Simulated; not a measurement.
# Phonons of ZnCo3C (Pm-3m) against volume

Aim: how the phonons of ZnCo3C (Pm-3m) shift with volume, and the thermal expansion that follows.

Method: DFT PBEsol, scalar-relativistic, plane waves, PAW; PAW set soft_1.

## Step 1: The structure

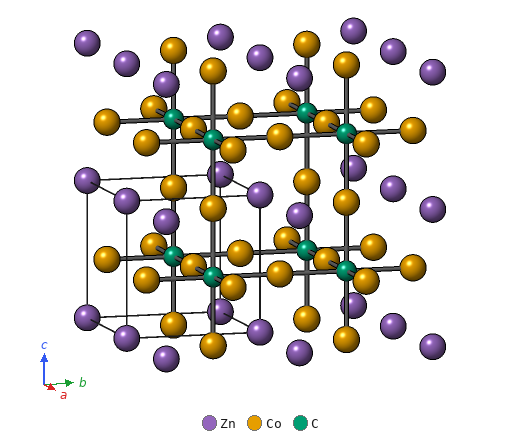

Start, viewed slightly off an axis; zinc purple, cobalt orange, carbon teal. 2×2×2 cells are drawn. Some periodic images of atoms are drawn too.

## Step 2: Phonons on a q mesh

The cell comes from relaxations at this level that are not shown. Stability and thermal properties need the whole zone. Linear response on a 2×2×2 q mesh gives force constants as far as a supercell of that size would.

input.yaml

```yaml
crystal:
  lattice:
    - [3.6838836568, 0.0, 0.0]
    - [0.0, 3.6838836568, 0.0]
    - [0.0, 0.0, 3.6838836568]
  atoms:
    - { symbol: Zn, position: [0.0, 0.0, 0.0] }
    - { symbol: Co, position: [0.0, 0.5, 0.5], spin: 0.37 }
    - { symbol: Co, position: [0.5, 0.5, 0.0], spin: 0.37 }
    - { symbol: Co, position: [0.5, 0.0, 0.5], spin: 0.37 }
    - { symbol: C, position: [0.5, 0.5, 0.5] }
kpoints:
  mp_grid: { grid: [12, 12, 12] }
hamiltonian:
  xc: pbesol
  pseudopotentials: { kind: paw, paw: { folder: soft_1 }, xc_functional: pbe }
scf:
  occupations: { method: gaussian, width: 0.15 }
output:
  eigenvalues: true
  populations: true
magnetization:
  spin_polarized: true
phonons:
  method: dfpt
  qmesh: [2, 2, 2]
  temperatures: { t_max: 1000, t_step: 50 }
  qpath:
    path:
      - [[0.0, 0.0, 0.0], [0.0, 0.5, 0.0], [0.5, 0.5, 0.0], [0.0, 0.0, 0.0], [0.5, 0.5, 0.5], [0.0, 0.5, 0.0]]
      - [[0.5, 0.5, 0.5], [0.5, 0.5, 0.0]]
    npoints: 10
```

The run is started by

```bash
$ dft run input.yaml --threads 4 --pin off --max-ram 10240MiB --backend cpu --events-out ev --progress --plain --runs-dir out
```

Numbers of over 12 decimals in the logs are rounded to 6 here.

What it wrote:

```text
Engine: dft, aarch64-unknown-linux-gnu
Pseudopotentials: kind: paw
Pseudopotential: Zn, paw, valence charge 12, recommended cutoff 420 eV (normal), soft_1/Zn.paw
Pseudopotential: Co, paw, valence charge 17, recommended cutoff 420 eV (normal), soft_1/Co.paw
Pseudopotential: C, paw, valence charge 4, recommended cutoff 420 eV (normal), soft_1/C.paw
Functional definition: PBEsol
  exchange = pbesol_x
  correlation = pbesol_c
Crystal: 5 atoms, lattice volume = 49.994 Å³
Basis set: ecut = 420 eV, 949 PW (Γ), exchange–correlation on 50×50×50 points (8 copies of the dense FFT grid, shifted against one another)
Bands: 41, of which v1, the nominal top of the filled ones, is band 34 counted from 1 (33 counted from 0)
Symmetry: 48 space group operations
Space group: Pm-3m (ITA 221), of the structure as read, at distance tolerance 3.7e-5 Å
Magnetic group: BNS 221.92 (UNI 1594), of the structure as read, at distance tolerance 3.7e-5 Å
k-points: 84 of 1728
Non-local potential: Zn, projectors of the file, l = 0: 2, l = 1: 2, l = 2: 3, l = 3: 1
Non-local potential: Co, projectors of the file, l = 0: 3, l = 1: 2, l = 2: 3, l = 3: 1
Non-local potential: C, projectors of the file, l = 0: 2, l = 1: 2, l = 2: 1
PAW form: soft (Blöchl's): semilocal exchange-correlation on the pseudo side does not see the compensation charge
PAW frozen core: Zn, regenerated for the run's functional, and the local potential with it (the file was generated under x = pbe(κ = 0.804, μ = 0.219515), c = pbe(β = 0.066725))
PAW frozen core: Co, regenerated for the run's functional, and the local potential with it (the file was generated under x = pbe(κ = 0.804, μ = 0.219515), c = pbe(β = 0.066725))
PAW frozen core: C, regenerated for the run's functional, and the local potential with it (the file was generated under x = pbe(κ = 0.804, μ = 0.219515), c = pbe(β = 0.066725))
PAW one-centre angular grid: Zn, 590 points (default); XC on 64 Gauss nodes
PAW one-centre angular grid: Co, 590 points (default); XC on 64 Gauss nodes
PAW one-centre angular grid: C, 110 points (default); XC on 64 Gauss nodes
Initial density: superposition of atomic densities (chi_scale 0.1, normalization cell, long waves kept (reshape's long-wave potential 0.00 eV rms))
Starting moments: Σ|m| = 1.11 μB on 3 of 5 sites
Initial wavefunctions: pseudopotential atomic-orbital guess
Functional: x = pbesol(κ = 0.804, μ = 0.123457), c = pbesol(β = 0.046)
SCF 1 converged in 14 iterations: F = -18806.935479 eV  dr2 = 1.02e-9
  greatest PAW one-centre occupation: 1.001 electrons in one spin orbital (limit 2), on the Co atom at site 2 (counted from 0), in its partial waves of l = 1
a single point of the input's cell can leave the moments in the input for a lower state (scf.lower_state_search): this run first made a single point of its cell. This run's own SCFs start from the density of the state that the single point found, with the moments in the input. The single point stayed on the moments in the input.
Initial density: read from a saved state, or passed on in memory by an earlier SCF of this step, an earlier step, the calling program or the single point that the run made first
Stability of the state it starts from, as read at its close in the collinear treatment: not read negative (Ritz values of 1 − χ₀K, real part plus size of imaginary part, from 0.71 to 1.0, by its mixing steps under the symmetry group of the SCF that read it); its run was given moments
Starting moments: Σ|m| = 1.11 μB on 3 of 5 sites; this step starts from the density that it was given
iter 1 solved again at ethr=5.66e-7 eV; its pass at ethr=3.10e-3 eV (dr2=3.79e-4 eV) is discarded
SCF iter   1: F=—  HF=-18806.935477 eV  |F-HF|=—  |Δ(HF+E_count)|=         —  Δρ=8.06e-7 (↑8.06e-7 ↓6.83e-7)  dr2=9.37e-10  dr2_m=1.02e-11  M=0.977 μB ∫|m|=1.203 μB  β_m=0.65  ethr=5.66e-7  ⟨swp⟩=3.0  Hψ=42659  notcnv=0
eigensolver tolerance schedule: the retry pair's looser diagonalisation over-reported the residual by 404715.16 of it (diagonalisation noise at an unbounded share of the residual, at the tolerance the schedule requests for it); recorded, not acted on — ethr = c·dr2/N_el stays at c = 1.0e-1
preconditioner: auto → none  [metal: Δε(μ)=0.006 eV  Ē_g=8.062 eV  σ=0.150 eV  W_gap=0.02  n_scr=6 (ndim 8)  ℏωp=34.4 eV  f_vac=0.000  D(μ)=3.58/eV (n_scr^D=32)]
SCF iter   2: F=—  HF=-18806.935479 eV  |F-HF|=—  |Δ(HF+E_count)|=   1.67e-6  Δρ=2.33e-6 (↑2.33e-6 ↓2.28e-6)  dr2=7.63e-9  dr2_m=4.10e-12  M=0.977 μB ∫|m|=1.203 μB  β_m=0.30  ethr=1.40e-12  ⟨swp⟩=4.5  Hψ=23852  notcnv=0
SCF iter   3: F=—  HF=-18806.935479 eV  |F-HF|=—  |Δ(HF+E_count)|=   2.11e-9  Δρ=9.21e-7 (↑7.57e-7 ↓9.21e-7)  dr2=9.04e-10  dr2_m=3.67e-12  M=0.977 μB ∫|m|=1.203 μB  β_m=0.55  ethr=1.40e-12  ⟨swp⟩=2.0  Hψ=11931  notcnv=0
SCF iter   4: F=—  HF=-18806.935479 eV  |F-HF|=—  |Δ(HF+E_count)|=  3.78e-10  Δρ=1.33e-6 (↑1.33e-6 ↓9.75e-7)  dr2=1.64e-9  dr2_m=1.57e-11  M=0.977 μB ∫|m|=1.203 μB  β_m=0.42  ethr=1.35e-12  ⟨swp⟩=2.1  Hψ=12620  notcnv=0
SCF iter   5: F=—  HF=-18806.935479 eV  |F-HF|=—  |Δ(HF+E_count)|=  5.13e-10  Δρ=5.69e-7 (↑5.69e-7 ↓3.42e-7)  dr2=2.70e-10  dr2_m=6.55e-12  M=0.977 μB ∫|m|=1.203 μB  β_m=0.71  ethr=1.35e-12  ⟨swp⟩=2.2  Hψ=9494  notcnv=0
SCF iter   6: F=—  HF=-18806.935479 eV  |F-HF|=—  |Δ(HF+E_count)|=  7.64e-11  Δρ=2.01e-7 (↑2.01e-7 ↓1.39e-7)  dr2=3.59e-11  dr2_m=5.13e-13  M=0.977 μB ∫|m|=1.203 μB  β_m=0.78  ethr=1.00e-12  ⟨swp⟩=1.1  Hψ=6914  notcnv=0
SCF iter   7: F=-18806.935479 eV  HF=-18806.935479 eV  |F-HF|=7.28e-12  |Δ(HF+E_count)|=  1.82e-11  Δρ=4.18e-8 (↑4.18e-8 ↓3.59e-8)  dr2=2.39e-12  dr2_m=5.17e-14  M=0.977 μB ∫|m|=1.203 μB  ethr=1.00e-12  ⟨swp⟩=4.5  Hψ=31770  notcnv=0
SCF 2 converged in 7 iterations: F = -18806.935479 eV  dr2 = 2.39e-12
  greatest PAW one-centre occupation: 1.001 electrons in one spin orbital (limit 2), on the Co atom at site 3 (counted from 0), in its partial waves of l = 1
iter 1 solved again at ethr=2.01e-6 eV; its pass at ethr=3.10e-3 eV (dr2=1.35e-3 eV) is discarded
SCF iter   1: F=—  HF=-18806.935474 eV  |F-HF|=—  |Δ(HF+E_count)|=         —  Δρ=1.79e-6 (↑1.77e-6 ↓1.79e-6)  dr2=3.59e-9  dr2_m=2.93e-12  M=0.977 μB ∫|m|=1.203 μB  β_m=0.30  ethr=2.01e-6  ⟨swp⟩=2.6  Hψ=39990  notcnv=0
eigensolver tolerance schedule: the retry pair's looser diagonalisation over-reported the residual by 375391.75 of it (diagonalisation noise at an unbounded share of the residual, at the tolerance the schedule requests for it); recorded, not acted on — ethr = c·dr2/N_el stays at c = 1.0e-1
preconditioner: auto → Kerker (q_TF=auto, 2.865 Å⁻¹)  [metal: Δε(μ)=0.006 eV  Ē_g=8.062 eV  σ=0.150 eV  W_gap=0.02  n_scr=18 (ndim 8)  ℏωp=34.4 eV  f_vac=0.000  D(μ)=3.58/eV (n_scr^D=32)]
spin=Collinear: Kerker preconditioning applied to the charge; magnetization (m = ρ↑ − ρ↓) channel mixes plain (no charge-response kernel on spin).
SCF iter   2: F=—  HF=-18806.935479 eV  |F-HF|=—  |Δ(HF+E_count)|=   4.84e-6  Δρ=1.91e-6 (↑1.91e-6 ↓1.86e-6)  dr2=4.46e-9  dr2_m=8.94e-13  M=0.977 μB ∫|m|=1.203 μB  β_m=0.24  ethr=5.36e-12  ⟨swp⟩=4.4  Hψ=23418  notcnv=0
SCF iter   3: F=—  HF=-18806.935479 eV  |F-HF|=—  |Δ(HF+E_count)|=  8.08e-10  Δρ=7.80e-7 (↑7.80e-7 ↓7.74e-7)  dr2=7.74e-10  dr2_m=1.36e-13  M=0.977 μB ∫|m|=1.203 μB  β_m=0.30  ethr=5.36e-12  ⟨swp⟩=2.5  Hψ=9305  notcnv=0
SCF iter   4: F=—  HF=-18806.935479 eV  |F-HF|=—  |Δ(HF+E_count)|=  1.64e-10  Δρ=2.48e-7 (↑2.39e-7 ↓2.48e-7)  dr2=7.39e-11  dr2_m=6.28e-14  M=0.977 μB ∫|m|=1.203 μB  β_m=0.35  ethr=1.16e-12  ⟨swp⟩=2.1  Hψ=9178  notcnv=0
SCF iter   5: F=—  HF=-18806.935479 eV  |F-HF|=—  |Δ(HF+E_count)|=  3.64e-12  Δρ=2.00e-7 (↑1.92e-7 ↓2.00e-7)  dr2=4.46e-11  dr2_m=4.76e-14  M=0.977 μB ∫|m|=1.203 μB  β_m=0.35  ethr=1.00e-12  ⟨swp⟩=1.0  Hψ=6888  notcnv=0
SCF iter   6: F=—  HF=-18806.935479 eV  |F-HF|=—  |Δ(HF+E_count)|=    0.00e0  Δρ=1.59e-7 (↑1.51e-7 ↓1.59e-7)  dr2=2.72e-11  dr2_m=3.31e-14  M=0.977 μB ∫|m|=1.203 μB  β_m=0.68  ethr=1.00e-12  ⟨swp⟩=1.0  Hψ=6888  notcnv=0
SCF iter   7: F=—  HF=-18806.935479 eV  |F-HF|=—  |Δ(HF+E_count)|=  3.64e-12  Δρ=1.06e-7 (↑9.96e-8 ↓1.06e-7)  dr2=1.18e-11  dr2_m=1.73e-14  M=0.977 μB ∫|m|=1.203 μB  β_m=0.84  ethr=1.00e-12  ⟨swp⟩=1.0  Hψ=6888  notcnv=0
SCF iter   8: F=—  HF=-18806.935479 eV  |F-HF|=—  |Δ(HF+E_count)|=  3.64e-12  Δρ=1.01e-7 (↑9.51e-8 ↓1.01e-7)  dr2=1.10e-11  dr2_m=1.52e-14  M=0.977 μB ∫|m|=1.203 μB  β_m=0.66  ethr=1.00e-12  ⟨swp⟩=2.4  Hψ=11879  notcnv=0
SCF iter   9: F=-18806.935479 eV  HF=-18806.935479 eV  |F-HF|=1.09e-11  |Δ(HF+E_count)|=  3.64e-12  Δρ=8.03e-8 (↑7.57e-8 ↓8.03e-8)  dr2=6.88e-12  dr2_m=1.07e-14  M=0.977 μB ∫|m|=1.203 μB  ethr=1.00e-12  ⟨swp⟩=1.0  Hψ=14462  notcnv=0
SCF 3 converged in 9 iterations: F = -18806.935479 eV  dr2 = 6.88e-12
  greatest PAW one-centre occupation: 1.001 electrons in one spin orbital (limit 2), on the Co atom at site 1 (counted from 0), in its partial waves of l = 1
phonons: the bands overlap, so this run is a metal and interpolates without the dipole-dipole term. If the crystal is really an insulator or semiconductor, its LO-TO splitting is missing
NSCF: frozen V_eff on 84 k-points
NSCF: frozen V_eff on 343 k-points
DFPT response loops at q = (0, 0, 0) (fractional): preconditioner auto → Kerker (q_TF=auto, 2.865 Å⁻¹) (partly filled bands, converged f_vac=0.000); β = 1.00, the filter's whole step (`scf.mixing.beta` (0.30) is not read by the response loops under this deck's `scf.mixing.preconditioner`; to damp them name `kerker` or `kerker_dos`, under which they read `scf.mixing.beta`, and type it under 1.00, their step now; both keys bind the ground state too); Broyden in place of MSR1
NSCF: frozen V_eff on 686 k-points
DFPT response loops at q = (0, 0, -0.5) (fractional): mixed as the last ones told, above
NSCF: frozen V_eff on 686 k-points
DFPT response loops at q = (0, -0.5, -0.5) (fractional): mixed as the last ones told, above
NSCF: frozen V_eff on 686 k-points
DFPT response loops at q = (-0.5, -0.5, -0.5) (fractional): mixed as the last ones told, above
SCF converged after 7 iterations
Magnetization: 0.9769 μB (33.9885 up, 33.0115 down)
Absolute magnetization: 1.2030 μB (∫|ρ↑−ρ↓|, with the PAW one-centre terms)
Spin contamination: 0.0100 ħ² per cell (⟨S²⟩ above its minimum at these occupations)
Per-site moments (μB) at R_I (Å): [(-0.019461, 1.074521), (0.338933, 0.759801004215), (0.338933, 0.759801004215), (0.338933, 0.759801004215), (-0.031465, 0.759801004215)]
Free energy (F): -18806.935479 eV
Harris-Foulkes:  -18806.935479 eV  (|F-HF|=7.28e-12)
Internal energy: -18806.895251 eV  (E = F + TS)
E sigma→0 (E₀):  -18806.915365 eV
Entropy (-TS):   -0.040228 eV (-8.046 meV/atom)
Fermi energy:    16.763686 eV
--- Per-component energies (eV) ---
  E_band       = -666.303270
  E_kinetic    = 1122.073641
  E_local      = -10259.644933  (includes V_loc(G=0)·N_el)
  E_nonlocal   = 2160.185130
  E_hartree    = 4441.369020
  E_xc         = -403.239707
  E_vxc        = -469.407295  (∫ρ·V_xc dr)
  E_paw        = -6579.453470  (= ΣΔE_a)
  E_vpaw       = -2102.247581  (= ΣTr[D̂ρ^β])
  E_aug_tail   = -0.000198  (compensation charges beyond the density's cutoff)
  E_ewald      = -9289.568450
  E_core_change = 1.383715  (= ΣΔE_core)
  E_smearing   = -0.040228  (= −TS)
  E_closure    = -0.000000  (closes the sum)
  Σ components = -18806.935479   (vs F -18806.935479, Δ=0.00e0)
--- Band table (eV; the first three rows and the last of 168) ---
  k-point 0 ↑: bands = [... 30 lower, 16.0192, 16.0192, 16.5922, 16.5922, 16.5922, 16.7958, 20.7475, 21.7022, ... 3 higher]
  k-point 1 ↑: bands = [... 30 lower, 16.0009, 16.0077, 16.5923, 16.6423, 16.6423, 16.7645, 20.6784, 21.5832, ... 3 higher]
  k-point 2 ↑: bands = [... 30 lower, 15.9453, 15.9762, 16.5925, 16.6720, 16.7955, 16.7955, 20.5692, 21.4336, ... 3 higher]
  k-point 83 ↓: bands = [... 30 lower, 15.3607, 16.5868, 16.5868, 17.0905, 17.0905, 17.0905, 19.5478, 19.5478, ... 3 higher]
--- Phonons (Γ-DFPT): 4 representative perturbations + reference (Σ response iterations 13) ---
  ASR residual: 7.142e-5 → 0.000e0 eV/Å²; symmetrization residual: 2.979e-6 eV/Å²
  ASR residual per site (eV/Å²): 2.21e-5 1.01e-5 1.01e-5 1.01e-5 7.14e-5
  Γ frequencies (cm⁻¹): 0.00 0.00 0.00 165.63 165.63 165.63 185.41 185.41 185.41 212.08 212.08 212.08 651.17 651.17 651.17
--- Phonons (arbitrary-q DFPT): 4 irreducible q on the 2×2×2 mesh ---
  q = [0.0000, 0.0000, 0.0000] (star 1, of the zone-centre solve; hermiticity 2.53e-7, symmetrization 4.93e-13): -0.00 -0.00 0.00 165.63 165.63 165.63 185.41 185.41 185.41 212.08 212.08 212.08 651.17 651.17 651.17
  q = [0.0000, 0.0000, -0.5000] (star 3, 9 solved perturbations in 2646 linear systems a pass and spin channel, the states on 343 of 1728 k-point pairs; hermiticity 1.94e-7, symmetrization 6.63e-13): 130.55 130.55 130.92 130.92 170.21 173.76 178.33 199.94 199.94 201.71 201.71 343.37 648.31 648.31 783.31
  q = [0.0000, -0.5000, -0.5000] (star 3, 9 solved perturbations in 2646 linear systems a pass and spin channel, the states on 343 of 1728 k-point pairs; hermiticity 2.17e-7, symmetrization 4.17e-13): 93.08 133.42 133.42 164.75 169.24 169.24 191.06 202.62 202.62 215.10 301.14 396.29 648.43 786.87 786.87
  q = [-0.5000, -0.5000, -0.5000] (star 1, 4 solved perturbations in 931 linear systems a pass and spin channel, the states on 343 of 1728 k-point pairs; hermiticity 1.99e-7, symmetrization 1.67e-12): 100.94 100.94 100.94 129.65 129.65 129.65 233.92 233.92 233.92 307.44 307.44 435.56 794.98 794.98 794.98
  sum rule: each row above includes the acoustic sum rule's correction from the zone centre's row sums; it moved no ω² by more than (1.27 cm⁻¹)²
  mesh force constants: q→R imaginary residual 3.26e-18; ASR residual 7.142e-5 → 0.000e0 eV/Å²; symmetrization residual 1.421e-14 eV/Å²
  interpolated dispersion: 62 rows × 15 modes
  density of states and harmonic sums: on the 18×18×18 q-mesh, interpolated from the force constants of a 2×2×2 supercell (no non-analytic term)
  largest difference from the sums on the solved wave vectors: F 4.95e-2 eV, S 8.18e-5 and C_V 3.22e-5 eV/K
  zero-point energy: 0.275794 eV/cell   skipped modes (ω ≤ 0): 3   left out of the sums: 3.43e-5 of the cell's modes: C_V's classical limit lies that fraction below 3 k_B per atom; for a crystal, a wire or a layer, F and S can be off by more, and a phonons.interpolated_qmesh denser along its periods is the remedy for the sampling
--- Löwdin populations: 5 sites ---
  site symbol       q [e]    m [muB]
     0     Zn     11.0463    -0.0068
     1     Co     16.6777     0.3613
     2     Co     16.6777     0.3613
     3     Co     16.6777     0.3613
     4      C      4.9833    -0.0523
  spilling = 0.013991 (of n_electrons = 67.000000)
```

It took 19 min on 4 threads of Arm Neoverse V1, shared host; peak memory 4 GiB.

The column dr2 measures how far the density is from self-consistency, as an energy; F and HF (Harris–Foulkes) agree once it is small.

Numbers from this step:

```
magnetization                                           : 0.9769 μB
absolute magnetization                                  : 1.203 μB
site moments                                            : -0.01946, 0.3389, 0.3389, 0.3389, -0.03147 μB
volume per atom                                         : 9.999 Å³
gap on the k-mesh                                       : 0 eV
sum-rule residual before enforcement                    : 7.14e-5 eV/Å²
lowest frequency on the path                            : 0 cm⁻¹
point group                                             : m-3m
highest frequency on the path or at a solved wavevector : 795 cm⁻¹
mean frequency                                          : 296.6 cm⁻¹
Debye temperature (second moment)                       : 687 K
logarithmic mean frequency                              : 236.9 cm⁻¹
highest optical mode at the zone centre (no LO-TO term) : 651.2 cm⁻¹
lowest optical zone-centre mode                         : 165.6 cm⁻¹
lowest mode on the q mesh (acoustic modes at Γ apart)   : 93.08 cm⁻¹
zero-point energy per atom                              : 55.16 meV
```

Frequencies (cm⁻¹) solved at each irreducible wavevector; negative means imaginary. Frequencies by wavevector, by row:

| q in reciprocal lattice units | star | mode 1 | mode 2 | mode 3 | mode 4 | mode 13 | mode 14 | mode 15 |
| --- | --- | --- | --- | --- | --- | --- | --- | --- |
| 0 0 0 | 1 | 0 | 0 | 0 | 165.6 | 651.2 | 651.2 | 651.2 |
| 0 0 -0.5 | 3 | 130.6 | 130.6 | 130.9 | 130.9 | 648.3 | 648.3 | 783.3 |
| 0 -0.5 -0.5 | 3 | 93.1 | 133.4 | 133.4 | 164.8 | 648.4 | 786.9 | 786.9 |
| -0.5 -0.5 -0.5 | 1 | 100.9 | 100.9 | 100.9 | 129.7 | 795 | 795 | 795 |

Symmetry leaves 4 wavevectors to solve. The lowest mode among them, the acoustic zeros apart, lies at q = (0, -0.5, -0.5) and is real, 93.1 cm⁻¹.

## Step 3: Relaxing at another volume, volume ratio 0.97

The volume is scaled by 0.97 and held; symmetry leaves nothing to relax, so this is a single point. The modes can then be followed against volume.

input.yaml, the sections that differ from step 2:

```yaml
crystal:
  lattice:
    - [3.6466701665, 0.0, 0.0]
    - [0.0, 3.6466701665, 0.0]
    - [0.0, 0.0, 3.6466701665]
  atoms:
    - { symbol: Zn, position: [0.0, 0.0, 0.0] }
    - { symbol: Co, position: [0.0, 0.5, 0.5], spin: 0.37 }
    - { symbol: Co, position: [0.5, 0.5, 0.0], spin: 0.37 }
    - { symbol: Co, position: [0.5, 0.0, 0.5], spin: 0.37 }
    - { symbol: C, position: [0.5, 0.5, 0.5] }
output:
  forces: true
  stress: true
  eigenvalues: true
  populations: true
# kpoints, hamiltonian, scf, magnetization: as in step 2
# phonons: removed
```

What it wrote:

```text
[...]
Crystal: 5 atoms, lattice volume = 48.494 Å³
Basis set: ecut = 420 eV, 949 PW (Γ), exchange–correlation on 50×50×50 points (8 copies of the dense FFT grid, shifted against one another)
Bands: 41, of which v1, the nominal top of the filled ones, is band 34 counted from 1 (33 counted from 0)
Symmetry: 48 space group operations
[...]
k-point 83 ↓: bands = [... 30 lower, 15.9294, 17.2177, 17.2177, 17.7342, 17.7342, 17.7342, 20.3188, 20.3188, ... 3 higher]
--- Löwdin populations: 5 sites ---
  site symbol       q [e]    m [muB]
     0     Zn     11.0374    -0.0058
     1     Co     16.6836     0.3405
     2     Co     16.6836     0.3405
     3     Co     16.6836     0.3405
     4      C      4.9778    -0.0482
  spilling = 0.013941 (of n_electrons = 67.000000)
[key lines of the parts left out:]
SCF converged after 14 iterations
Magnetization: 0.9240 μB (33.9620 up, 33.0380 down)
Free energy (F): -18806.898888 eV
Fermi energy:    17.405582 eV
P = ⅓ Tr σ = 8.0409 GPa (80.409 kbar)
```

Run time: 11 s. Hardware: 4 threads; peak memory 0.58 GiB.

This step gave:

| Item | Value |
| --- | --- |
| magnetization | 0.9240 μB |
| absolute magnetization | 1.130 μB |
| site moments | -0.01762, 0.3184, 0.3184, 0.3184, -0.02885 μB |
| pressure | 8.041 GPa |
| volume per atom | 9.699 Å³ |

The cell carries a net spin moment of 0.92 μB and an absolute one of 1.13 μB.

[end of part 1 of 2]

[Logs are printed without paths, hosts, clocks, repeated set-up lines and the standing remarks that a program may print on its own settings, such as how far it seeks lower states.]

[Hosts, paths, dates, database ids (printed as entryN), source tags and the programs' standing remarks are cut or masked in the printed files.]
